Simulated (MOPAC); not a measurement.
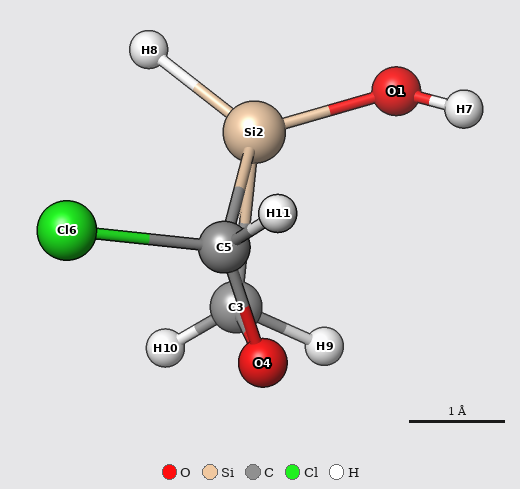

*The input geometry (ball-and-stick view, seen at a tilt; atoms are numbered from 1 in the order of the input).*

C$_{2}$H$_{5}$ClO$_{2}$Si: frequency calculation

- system: C$_{2}$H$_{5}$ClO$_{2}$Si
- method: PM6-DH2X, closed shell, dispersion DH2X, COSMO solvent benzene (MOPAC 23.2.5)

The atoms were displaced at random from an optimised geometry.

### The input (run.mop)
```
ITRY=81 THERMO FORCE EPS=2.27 PM6-DH2X AUX(PRECISION=9) THREADS=1
C2H5ClO2Si, PM6-DH2X

O     0.000000  0    0.000000  0    0.000000  0   0   0   0
Si    1.601953  1    0.000000  0    0.000000  0   1   0   0
C     1.918486  1  107.817040  1    0.000000  0   2   1   0
O     1.531028  1   98.042460  1   94.639740  1   3   2   1
C     1.405793  1   87.953560  1   24.282530  1   4   3   2
Cl    1.803310  1  119.938100  1   99.331030  1   5   4   3
H     0.840664  1  129.885190  1  -72.836880  1   1   2   3
H     1.589533  1  114.811140  1  163.129590  1   2   1   7
H     1.148223  1   96.758910  1  137.890780  1   3   4   5
H     0.952338  1  106.782170  1 -113.296560  1   3   9   4
H     1.192049  1  116.603240  1 -145.393250  1   5   4   3
```

Launched with:
```bash
mopac run.mop
```

### What the program printed
```
MOPAC v23.2.5
PM6-DH2X CALCULATION RESULTS

 *  PM6-DH2X   - CORRECT DISPERSION, HALOGEN AND HYDROGEN BOND TERMS USING PM6-DH2X
 *  EPS=2.27   - USE COSMO IMPLICIT SOLVATION MODEL
 *  FORCE      - FORCE CALCULATION SPECIFIED
 *  THREADS=1  - MULTI-THREADING NOT USED
 *  ITRY=      - DO A MAXIMUM OF    81 ITERATIONS FOR SCF
 *  AUX        - OUTPUT AUXILIARY INFORMATION
 *  THERMO     - THERMODYNAMIC QUANTITIES TO BE CALCULATED
ITRY=81 THERMO FORCE EPS=2.27 PM6-DH2X AUX(PRECISION=9) THREADS=1
 C2H5ClO2Si, PM6-DH2X

  ATOM    CHEMICAL      BOND LENGTH      BOND ANGLE     TWIST ANGLE
 NUMBER    SYMBOL       (ANGSTROMS)      (DEGREES)       (DEGREES)
   (I)                     NA:I           NB:NA:I       NC:NB:NA:I       NA    NB    NC
     1       O          0.00000000       0.0000000       0.0000000        0     0     0
     2      Si          1.60195300  *    0.0000000       0.0000000        1     0     0
     3       C          1.91848600  *  107.8170400  *    0.0000000        2     1     0
     4       O          1.53102800  *   98.0424600  *   94.6397400  *     3     2     1
     5       C          1.40579300  *   87.9535600  *   24.2825300  *     4     3     2
     6      Cl          1.80331000  *  119.9381000  *   99.3310300  *     5     4     3
     7       H          0.84066400  *  129.8851900  *  -72.8368800  *     1     2     3
     8       H          1.58953300  *  114.8111400  *  163.1295900  *     2     1     7
     9       H          1.14822300  *   96.7589100  *  137.8907800  *     3     4     5
    10       H          0.95233800  *  106.7821700  * -113.2965600  *     3     9     4
    11       H          1.19204900  *  116.6032400  * -145.3932500  *     5     4     3

          CARTESIAN COORDINATES

    NO.       ATOM           X           Y           Z

     1         O          0.0000      0.0000      0.0000
     2        Si          1.6020      0.0000      0.0000
     3         C          2.1890      1.8265      0.0000
     4         O          2.3713      1.9929      1.5110
     5         C          2.5393      0.5996      1.5933
     6        Cl          4.1973     -0.1025      1.6946
     7         H         -0.5391      0.1904      0.6163
     8         H          2.2690     -0.8075     -1.1957
     9         H          1.3149      2.5625     -0.1125
    10         H          2.9301      2.2071     -0.4614
    11         H          2.1151      0.0676      2.5721

           Empirical Formula: C2 H5 O2 Si Cl  =    11 atoms

      MOLECULAR POINT GROUP   :   C1

      RHF CALCULATION, NO. OF DOUBLY OCCUPIED LEVELS = 18

          *********************************************
          *                                           *
          *                 WARNING                   *
          *                                           *
          *********************************************

          Dispersion parameters missing for Silicon

          *********************************************
          *                                           *
          *              END OF WARNING               *
          *                                           *
          *********************************************

          HEAT OF FORMATION =     -62.472617 KCALS/MOLE

          CARTESIAN COORDINATE DERIVATIVES

   NUMBER  ATOM         X            Y            Z

     1       O    -21.645949    18.537325     7.120584
     2      Si    -87.612420   -21.972091    52.740550
     3       C    114.696732   -32.784931   -25.853021
     4       O    -12.222066    34.344387    31.065221
     5       C     44.439463    83.381391   -81.688090
     6      Cl    -28.255373     1.518635     6.705321
     7       H     56.023124    -8.992879   -22.056489
     8       H     27.756702   -15.859312   -40.611150
     9       H    -10.101302     9.048840     8.339686
    10       H    -76.757906   -29.440693    45.120805
    11       H     -6.321008   -37.780677    19.116583

 DIPOLE           X         Y         Z       TOTAL
 POINT-CHG.    -4.017    -2.329    -2.984     5.520
 HYBRID        -0.242     0.688     1.600     1.758
 SUM           -4.259    -1.641    -1.384     4.770

          GRADIENT NORM = 250.39853

 THE GEOMETRY IS NOT AT A STATIONARY POINT ON THE POTENTIAL ENERGY SURFACE

 EITHER ADD 'LET' OR OPTIMIZE THE GEOMETRY SO THAT THE GEOMETRY IS AT A STATIONARY POINT.
 (FOR A TRANSITION STATE, USE 'TS', FOR A GROUND STATE DO A NORMAL GEOMETRY OPTIMIZATION)

          Gradient in FORCE is too large, geometry is not at a stationary point on the P.E.S.

 *                                                                                     *
 *     Error and normal termination messages reported in this calculation              *
 *                                                                                     *
 * Gradient in FORCE is too large, geometry is not at a stationary point on the P.E.S. *
 * JOB ENDED NORMALLY                                                                  *
 *                                                                                     *

 TOTAL JOB TIME:             0.04 SECONDS

 == MOPAC DONE ==
```

### What the run reported

- outcome: refused by the program
- heat of formation: −62.47 kcal/mol
- basis functions: 39
- hardware: 1 thread of Arm Neoverse N1, 16 GiB of memory available, shared host

### Diagnosis

Some settings of this run were drawn to be unusual or wrong. The program refused the input: “Gradient in FORCE is too large, geometry is not at a stationary point on the P.E.S.”
